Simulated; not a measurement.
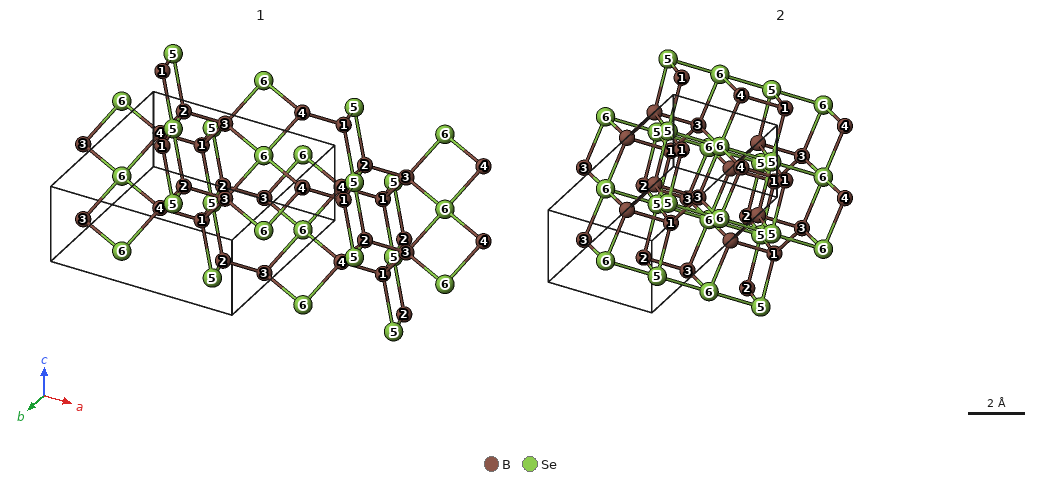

Two geometries of a crystal of B₂Se (a generated structure, set up in Cmmm) (coarse preliminary run), drawn at one scale. One is the start of a relaxation, the other its converged end. Style: ball-and-stick. Shown: the conventional cell (2 times the calculation's cell), repeated 2 × 1 × 2 with one cell outlined, from a free direction. Lengths and directions refer to the drawn axes.

Theory: DFT PBE, scalar-relativistic, plane waves, PAW. Settings: plane-wave cutoff 420 eV; k-point mesh 4 × 4 × 6; occupations gaussian; smearing width 0.1 eV; no spin polarisation; cell and atoms relaxed; force threshold 0.04 eV/Å; at most 70 steps.

Which of the two is the end point?

Answer. Structure 1 is the relaxed one. Over 19 accepted moves (24 points after the start) the energy falls by 7.118 eV per cell of the calculation. Largest force component: 4.5 eV/Å at the start, 0.0017 eV/Å at the end. The pressure goes from 48.34 to 0.00 GPa. The line search rejected the trial step at point 17 of the run, counted from 0. At 4 points the geometry stayed and the basis and grid were re-selected for the new cell (energy shift of 0.144 eV per cell of the calculation at most each time). The largest moves relative to the cell, 0.74 Å, are those of B1, B2, B3 and B4. B3 goes along −a. Se stays in place. Cell: a 4.309 → 7.543 Å (+75.0 %), b 9.191 → 7.544 Å (−17.9 %), c 3.062 → 3.187 Å (+4.1 %). Volume +49.5 %. Among the contacts that change: Se5–Se6 2.155 → 3.771 Å, B1–Se6 2.822 → 3.337 Å, B1–B3 2.019 → 1.722 Å, B1–Se5 2.008 → 2.154 Å. Near contacts open: Se5–Se6 (2.15 → 3.77 Å). Among the angles between lasting bonds that change: B1–B4–Se6 94.7° → 118.4°, B2–B4–Se6 129.9° → 118.4°, B3–Se6–B3 99.4° → 95.4°. The space group (tolerance 0.01 Å) goes from Cmmm (No. 65) to P4/mmm (No. 123). Cost: 98 s on 1 thread of Arm Neoverse V2 (shared host), peak memory 0.37 GiB.
